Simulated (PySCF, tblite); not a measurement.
**C₂H₉BNO₉PSn, a fragment of a glass network (chain of 3): infrared bands, NMR shifts and interaction energy**

What infrared bands, NMR shifts and interaction energy should one expect for `O=P(O)(O)[O][Sn]([OH])([OH])[O]B(O)O` with `CC#N`? It is drawn as: P Sn B3, OH ends, O bridges.

Computed with tblite 0.8.0 and PySCF 2.14.0; each step states its level. No surroundings beyond the atoms listed, unless a continuum is named. Atoms count from 0, parts from 1.

## 1. Starting point

24 atoms, charge 0, multiplicity 1; geometry: rigid parts in contact. Parts: 1 = atoms 0–17, `O=P(O)(O)[O][Sn]([OH])([OH])[O]B(O)O`, charge 0; 2 = atoms 18–23, `CC#N`, charge 0.

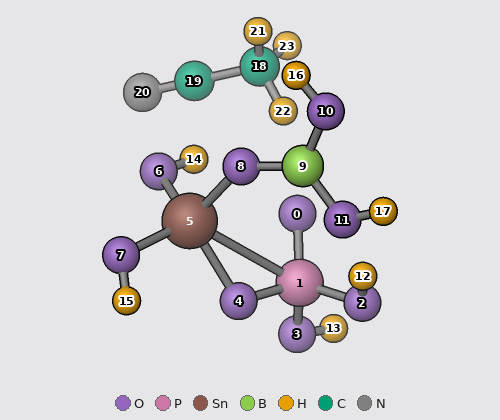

The starting geometry (oxygen purple, phosphorus pink, tin brown, boron green, hydrogen amber, carbon teal, nitrogen grey), atoms numbered.

## 2. Bringing the parts together with GFN2-xTB

The job: settings as JSON, then the geometry in Å.

```
{"job": {"kind": "dock", "xc": "GFN2-xTB", "basis": "xTB"}, "charge": 0, "multiplicity": 1, "parts": [{"atoms": "0-17", "charge": 0, "multiplicity": 1}, {"atoms": "18-23", "charge": 0, "multiplicity": 1}]}
O      1.203337    -0.102986    -1.422856
P      0.379528     1.123032    -1.423153
O     -1.060860     0.952499    -2.036673
O      0.984525     2.337678    -2.223793
O      0.214908     1.696484     0.024946
Sn     0.900541     0.387705     1.349558
O      2.683856    -0.094054     1.177641
O      0.598273     1.288586     2.953157
O     -0.147757    -1.187992     1.311779
B     -1.183497    -1.681490     0.596112
O     -1.521801    -2.981042     0.730351
O     -1.937945    -0.903879    -0.240580
H     -1.516986     0.291795    -1.496319
H      1.099104     2.108517    -3.143691
H      2.868361    -0.436946     0.289402
H      0.062954     2.085211     2.848805
H     -0.962924    -3.479526     1.325759
H     -2.663618    -1.403591    -0.620444
C      3.897606    -2.368479    -1.312231
C      4.832336    -1.594488    -0.543258
N      5.575184    -0.978461     0.068463
H      3.504464    -3.178525    -0.699102
H      3.077219    -1.730327    -1.638392
H      4.400697    -2.784838    -2.184029
```

Method: GFN2-xTB search for minima from random contacts, gas phase.

Launch:

```console
$ OMP_NUM_THREADS=1 python cluster_run.py task.json out
```

One launch serves the whole session: the jobs run in the order shown.

Output:

```text
step      E/eV     max force
  0   -1483.73896    0.288
  1   -1483.74143    0.198
  2   -1483.74201    0.465
  3   -1483.74322    0.132
  4   -1483.74403    0.104
  5   -1483.74545    0.112
  6   -1483.74757    0.160
  7   -1483.74943    0.165
  8   -1483.75171    0.123
  9   -1483.75413    0.107
 10   -1483.75647    0.123
 11   -1483.75823    0.100
 12   -1483.75959    0.096
 13   -1483.76107    0.114
 14   -1483.76299    0.157
 15   -1483.76523    0.144
 16   -1483.76741    0.117
 17   -1483.76947    0.098
 18   -1483.77179    0.119
 19   -1483.77484    0.165
 20   -1483.77751    0.183
 21   -1483.78015    0.196
 22   -1483.78180    0.099
 23   -1483.78371    0.085
 24   -1483.78487    0.094
 25   -1483.78742    0.146
 26   -1483.78966    0.140
 27   -1483.79255    0.113
 28   -1483.79539    0.132
 29   -1483.79825    0.138
 30   -1483.80055    0.114
 31   -1483.80246    0.105
 32   -1483.80454    0.097
 33   -1483.80698    0.129
 34   -1483.80930    0.115
 35   -1483.81102    0.103
 36   -1483.81225    0.080
 37   -1483.81314    0.074
 38   -1483.81414    0.081
 39   -1483.81513    0.077
 40   -1483.81585    0.066
 41   -1483.81650    0.063
 42   -1483.81722    0.069
 43   -1483.81807    0.092
 44   -1483.81894    0.092
 45   -1483.81969    0.063
 46   -1483.82026    0.047
 47   -1483.82073    0.050
 48   -1483.82124    0.073
 49   -1483.82185    0.076
 50   -1483.82253    0.055
 51   -1483.82321    0.047
 52   -1483.82387    0.072
 53   -1483.82462    0.096
 54   -1483.82551    0.089
 55   -1483.82640    0.060
 56   -1483.82716    0.059
 57   -1483.82787    0.095
 58   -1483.82867    0.115
 59   -1483.82968    0.102
 60   -1483.83097    0.059
 61   -1483.83244    0.073
 62   -1483.83392    0.093
 63   -1483.83531    0.129
 64   -1483.83661    0.271
 65   -1483.83765    0.310
 66   -1483.83977    0.143
 67   -1483.84347    0.234
 68   -1483.84715    0.244
 69   -1483.85266    0.289
 70   -1483.85851    0.350
 71   -1483.86174    0.348
 72   -1483.86554    0.626
 73   -1483.86941    0.197
 74   -1483.87254    0.123
 75   -1483.88038    0.289
 76   -1483.88424    0.193
 77   -1483.88748    0.169
 78   -1483.88976    0.310
 79   -1483.89284    0.419
 80   -1483.89710    0.158
 81   -1483.90070    0.126
 82   -1483.90226    0.247
 83   -1483.90542    0.117
 84   -1483.90926    0.112
 85   -1483.91231    0.115
 86   -1483.91464    0.109
 87   -1483.91643    0.110
 88   -1483.91871    0.120
 89   -1483.92111    0.138
 90   -1483.92401    0.129
 91   -1483.92747    0.123
 92   -1483.93152    0.154
 93   -1483.93589    0.153
 94   -1483.93985    0.157
 95   -1483.94316    0.197
 96   -1483.94617    0.183
 97   -1483.94939    0.169
 98   -1483.95242    0.163
 99   -1483.95572    0.137
100   -1483.95941    0.150
101   -1483.96402    0.182
102   -1483.96909    0.178
103   -1483.97541    0.202
104   -1483.98229    0.190
105   -1483.98871    0.205
106   -1483.99482    0.261
107   -1484.00056    0.381
108   -1484.00665    0.196
109   -1484.01199    0.172
110   -1484.01794    0.173
111   -1484.02805    0.206
112   -1484.03422    0.397
113   -1484.04033    0.160
114   -1484.04515    0.135
115   -1484.04835    0.128
116   -1484.05127    0.168
117   -1484.05640    0.155
118   -1484.06283    0.184
119   -1484.06907    0.183
120   -1484.07580    0.166
121   -1484.08290    0.241
122   -1484.08898    0.194
123   -1484.09451    0.207
124   -1484.09760    0.207
125   -1484.10273    0.196
126   -1484.10740    0.178
127   -1484.11592    0.179
128   -1484.12169    0.298
129   -1484.12653    0.209
130   -1484.13055    0.242
131   -1484.13529    0.114
132   -1484.13936    0.167
133   -1484.14215    0.206
134   -1484.14513    0.202
135   -1484.15022    0.241
136   -1484.15737    0.134
137   -1484.16222    0.258
138   -1484.16537    0.196
139   -1484.16735    0.097
140   -1484.16881    0.091
141   -1484.17004    0.091
142   -1484.17152    0.095
143   -1484.17267    0.089
144   -1484.17385    0.101
145   -1484.17498    0.136
146   -1484.17618    0.102
147   -1484.17745    0.089
148   -1484.17867    0.080
149   -1484.18008    0.066
150   -1484.18169    0.061
151   -1484.18326    0.065
152   -1484.18465    0.075
153   -1484.18598    0.154
154   -1484.18689    0.117
155   -1484.18796    0.048
156   -1484.18847    0.035
157   -1484.18880    0.038
158   -1484.18915    0.048
159   -1484.18966    0.068
160   -1484.19013    0.059
161   -1484.19064    0.056
162   -1484.19107    0.057
163   -1484.19158    0.057
164   -1484.19215    0.046
165   -1484.19264    0.035
166   -1484.19300    0.038
167   -1484.19331    0.043
168   -1484.19365    0.040
169   -1484.19397    0.036
170   -1484.19423    0.028
171   -1484.19445    0.035
172   -1484.19468    0.030
173   -1484.19496    0.035
174   -1484.19523    0.049
175   -1484.19537    0.087
176   -1484.19565    0.046
177   -1484.19588    0.040
178   -1484.19615    0.023
179   -1484.19633    0.040
180   -1484.19651    0.049
181   -1484.19671    0.043
182   -1484.19697    0.026
183   -1484.19715    0.027
184   -1484.19733    0.026
185   -1484.19750    0.031
186   -1484.19772    0.044
187   -1484.19797    0.046
188   -1484.19828    0.042
189   -1484.19855    0.042
190   -1484.19876    0.030
191   -1484.19890    0.028
192   -1484.19909    0.036
193   -1484.19928    0.034
194   -1484.19958    0.032
195   -1484.19982    0.037
196   -1484.20000    0.064
197   -1484.20013    0.050
198   -1484.20027    0.040
199   -1484.20044    0.031
200   -1484.20055    0.043
201   -1484.20055    0.043
202   -1484.20229    0.304
203   -1484.20046    0.314
204   -1484.20100    0.225
205   -1484.20176    0.083
206   -1484.20302    0.064
207   -1484.20315    0.249
208   -1484.20353    0.095
209   -1484.20400    0.061
210   -1484.20429    0.082
211   -1484.20450    0.088
212   -1484.20481    0.040
213   -1484.20496    0.164
214   -1484.20501    0.099
215   -1484.20508    0.102
216   -1484.20509    0.184
217   -1484.20547    0.081
218   -1484.20574    0.041
219   -1484.20579    0.129
220   -1484.20611    0.065
221   -1484.20666    0.120
222   -1484.20613    0.326
223   -1484.20715    0.154
224   -1484.20761    0.223
225   -1484.20917    0.133
226   -1484.20874    0.380
227   -1484.21077    0.262
228   -1484.21158    0.155
229   -1484.21572    0.255
230   -1484.21666    0.630
231   -1484.22111    0.261
232   -1484.22434    0.182
233   -1484.23303    0.291
234   -1484.23730    0.713
235   -1484.24225    0.557
236   -1484.23618    0.493
237   -1484.25582    0.340
238   -1484.26221    0.697
239   -1484.24511    1.054
240   -1484.26367    0.329
241   -1484.27231    0.285
242   -1484.26987    0.811
243   -1484.27801    0.328
244   -1484.26807    0.638
245   -1484.27942    0.425
246   -1484.28029    0.541
247   -1484.28278    0.453
248   -1484.28426    0.378
249   -1484.28931    0.446
250   -1484.28972    0.412
251   -1484.29464    0.110
252   -1484.29372    0.249
253   -1484.29735    0.122
254   -1484.29648    0.252
255   -1484.29926    0.100
256   -1484.29857    0.224
257   -1484.30085    0.075
258   -1484.30072    0.152
259   -1484.30182    0.066
260   -1484.30160    0.094
261   -1484.30228    0.066
262   -1484.30213    0.097
263   -1484.30267    0.056
264   -1484.30268    0.061
265   -1484.30309    0.072
266   -1484.30338    0.111
267   -1484.30412    0.113
268   -1484.30469    0.140
269   -1484.30516    0.123
270   -1484.30570    0.155
271   -1484.30623    0.116
272   -1484.30665    0.087
273   -1484.30714    0.066
274   -1484.30763    0.072
275   -1484.30824    0.072
276   -1484.30847    0.136
277   -1484.30881    0.039
278   -1484.30891    0.106
279   -1484.30922    0.049
280   -1484.30944    0.096
281   -1484.30972    0.033
282   -1484.30972    0.033
283   -1484.31021    0.059
284   -1484.31031    0.010

distinct minima (kcal/mol above the lowest): 0.00 1.94 4.06 10.78
binding energy -16.313 kcal/mol
```

Wall time 32 s (1 thread of Arm Neoverse V2, shared host).

Along the way:

```tsv
step	energy from step 0 (eV)	largest force (eV/Å)
0	0.0000	0.2878
11	-0.0193	0.1001
22	-0.0428	0.0987
33	-0.0680	0.1288
44	-0.0800	0.0918
55	-0.0874	0.0609
66	-0.1008	0.1437
77	-0.1485	0.1683
88	-0.1798	0.1190
99	-0.2168	0.1368
110	-0.2790	0.1732
121	-0.3439	0.2410
132	-0.4004	0.1672
143	-0.4337	0.0891
154	-0.4479	0.1173
165	-0.4537	0.0349
176	-0.4567	0.0456
187	-0.4590	0.0459
198	-0.4613	0.0397
209	-0.4650	0.0614
220	-0.4672	0.0652
231	-0.4822	0.2610
242	-0.5309	0.8107
253	-0.5584	0.1221
264	-0.5637	0.0611
275	-0.5693	0.0721
284	-0.5714	0.0095
```

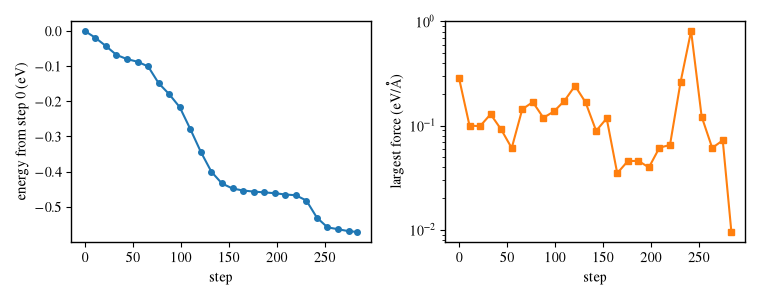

Energy and force, step by step.

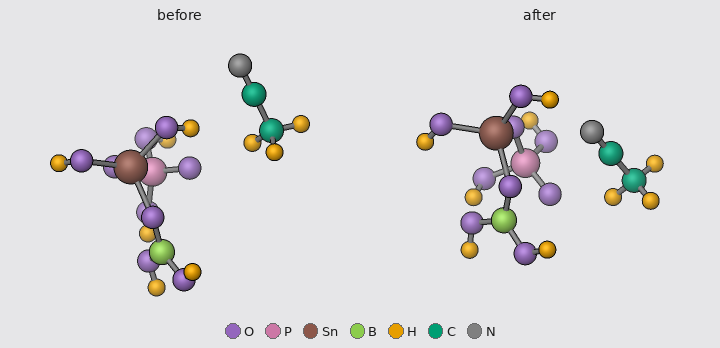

The geometry before (left) and after (right).

Close pairs (by a distance rule), those that changed most:

```tsv
bond	before (Å)	after (Å)	change (Å)
P1–Sn5	2.915	3.122	+0.206
O4–Sn5	1.984	1.950	-0.034
Sn5–O6	1.855	1.836	-0.019
O0–P1	1.477	1.462	-0.016
P1–O2	1.575	1.590	+0.015
B9–O11	1.369	1.381	+0.012
P1–O4	1.566	1.578	+0.012
C18–C19	1.437	1.425	-0.012
```

Contacts between the parts in the structure taken on (a selection, picked against the atoms' radii; other short pairs can be missing):

```tsv
atoms	distance (Å)	kind (by distance and angle)	angle (°)
H14···N20	1.96	hydrogen bond	142
H22···O0	2.14	weak hydrogen bond	135
Sn5···N20	3.21	tetrel bond	168
```

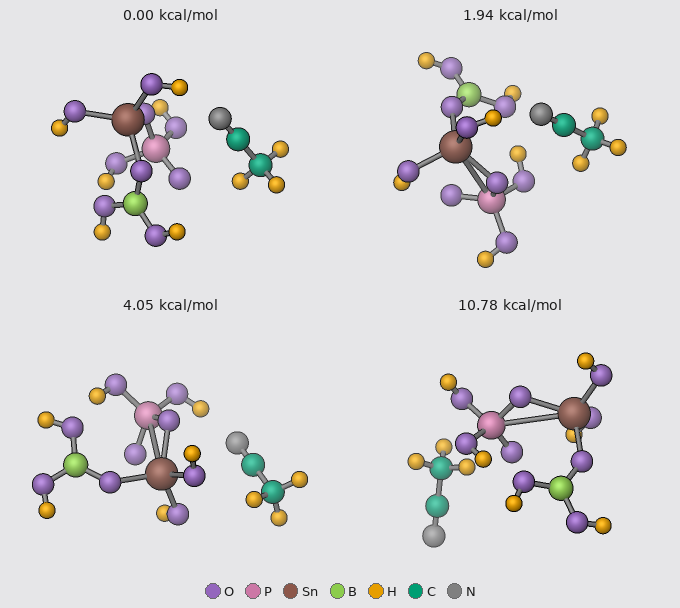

The minima found from 4 starts, with xTB energies counted from the lowest.

## 3. Harmonic vibrations: GFN2-xTB

The job: settings as JSON, then the geometry in Å.

```
{"job": {"kind": "ir", "xc": "GFN2-xTB", "basis": "xTB"}, "charge": 0, "multiplicity": 1, "parts": [{"atoms": "0-17", "charge": 0, "multiplicity": 1}, {"atoms": "18-23", "charge": 0, "multiplicity": 1}]}
O      0.356410    -0.754624    -1.439704
P      0.771091     0.645991    -1.489857
O     -0.407788     1.692974    -1.286154
O      1.401068     1.065361    -2.871526
O      1.876243     1.087058    -0.453104
Sn     1.918999     0.513528     1.410285
O      3.604408    -0.008034     1.919611
O      1.414110     1.976714     2.459445
O      0.663422    -0.900458     1.489002
B     -0.585627    -0.957976     0.978928
O     -1.197235    -2.139999     0.781464
O     -1.326455     0.194929     0.808198
H     -0.947467     1.344530    -0.565148
H      1.692421     1.975836    -2.853328
H      3.910976    -0.761725     1.376285
H      0.546694     2.349320     2.261417
H     -0.626482    -2.898424     0.892266
H     -2.225346    -0.024806     0.555532
C      2.190634    -3.063048    -2.091151
C      2.839816    -2.429878    -0.991891
N      3.358191    -1.921611    -0.105378
H      1.984990    -4.106856    -1.858644
H      1.256504    -2.521604    -2.254158
H      2.813344    -2.995343    -2.981819
```

Level: GFN2-xTB harmonic vibrations, gas phase.

Output:

```text
mode    cm-1     km/mol
  1      14.5      1.35
  2      30.3      1.26
  3      41.8      3.58
  4      54.6      2.06
  5      66.7      5.09
  6      73.3      2.18
  7      85.2      2.49
  8     102.6      5.10
  9     113.9     19.06
 10     116.1     15.28
 11     141.7     14.18
 12     143.1      9.36
 13     150.6      6.40
 14     153.7     13.76
 15     166.6     12.87
 16     183.1     25.82
 17     199.8    103.42
 18     216.7      1.19
 19     224.8      4.36
 20     282.3     54.22
 21     292.6     95.49
 22     330.0      3.99
 23     368.2      7.34
 24     384.4      1.27
 25     388.0      2.80
 26     424.9      3.94
 27     431.5     60.03
 28     445.4     86.62
 29     465.6     14.05
 30     481.5    103.26
 31     493.1     56.97
 32     512.9     27.02
 33     528.1    134.15
 34     543.8    192.12
 35     578.9    252.69
 36     593.9    107.34
 37     637.1    422.56
 38     814.6     72.22
 39     836.5    326.58
 40     841.7     80.37
 41     850.6    147.89
 42     857.4     49.13
 43     926.2    472.58
 44     949.8    207.20
 45     968.3    137.22
 46     986.2    305.20
 47     988.7    115.33
 48    1001.8     22.99
 49    1010.5    337.93
 50    1016.7     17.25
 51    1234.5    519.27
 52    1258.0    154.47
 53    1312.0    953.37
 54    1353.8     33.98
 55    1401.9      9.79
 56    1405.5     25.18
 57    2403.8    287.98
 58    3000.5     29.84
 59    3019.9      2.88
 60    3023.2      2.47
 61    3246.9    369.25
 62    3399.9    306.00
 63    3511.4     68.41
 64    3608.0     32.22
 65    3621.8     46.93
 66    3661.9     31.50
```

It took 3.1 s on 1 thread of Arm Neoverse V2, shared host; peak memory 0.18 GiB.

The strongest bands and the atoms that carry them:

```tsv
cm⁻¹	km/mol	atoms
637	422.6	H17 34 %, H12 26 %, B9 14 %
926	472.6	H13 44 %, O3 30 %, P1 17 %
1010	337.9	H17 50 %, H12 14 %
1234	519.3	B9 68 %
1312	953.4	B9 64 %, O10 13 %
3247	369.2	H14 94 %
```

Strongest bands of the parts alone (cm⁻¹, km/mol): part 1: 642 (597), 1262 (601), 1284 (889); part 2: 999 (18), 1368 (23), 2423 (197). Tight-binding stretches of bonds to Ge, As and heavier atoms can be hundreds of cm⁻¹ off.

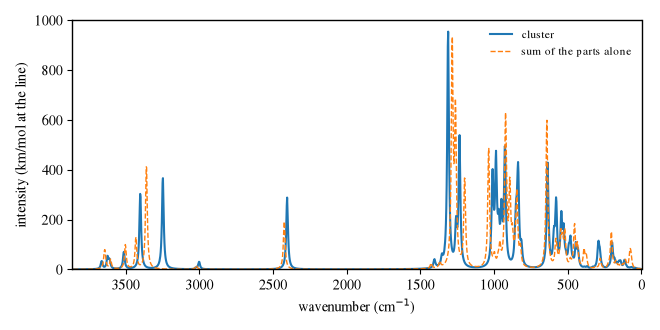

Infrared spectrum, unscaled, lines 14 cm⁻¹ wide, with the parts alone dashed.

On forming the cluster at 298.15 K and 1 atm (harmonic, kcal/mol): zero-point energy +1.05, all enthalpy terms beyond the electronic energy +1.17, −TΔS +11.08.

(Part 1 of 4 ends here.)
